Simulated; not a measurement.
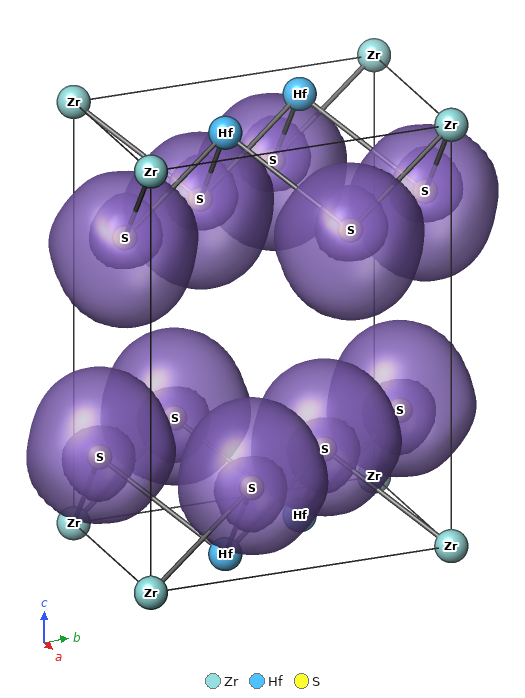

The picture shows: Hf2ZrS6. Isosurface of the ELF at 0.75 (purple), seen slightly off an axis. Only the valence region is drawn (cores and ρ < 0.01 e/Å³ removed). Sticks mark near contacts.

Space group P-31m; a structure generated by program, which may or may not match a known phase.

Level of theory: DFT PBE, scalar-relativistic, plane waves, PAW.

In a PAW calculation such maps are meaningful between the atoms, not at the nuclei.

Question: Where are the electrons localised?

Answer: At this value the surface marks out six regions wrapped around S (the valence shell of each), counted in one cell of 9 atoms. Regions shared between cells count once.

Values along some short contacts:
Hf–S (2.56 Å): the ELF peaks at about 0.85 in the valence shell of S, 0.8 Å from its nucleus, and is about 0.40 at the midpoint. Zr–S (2.57 Å): the ELF peaks at about 0.85 in the valence shell of S, 0.8 Å from its nucleus, and is about 0.40 at the midpoint.

The PBE single point behind this (9 atoms in its input) needed 3.5 min (wall time) on one thread of Arm Neoverse V2, with a peak memory of 1.4 GiB. The host was shared, and the program was a development build.
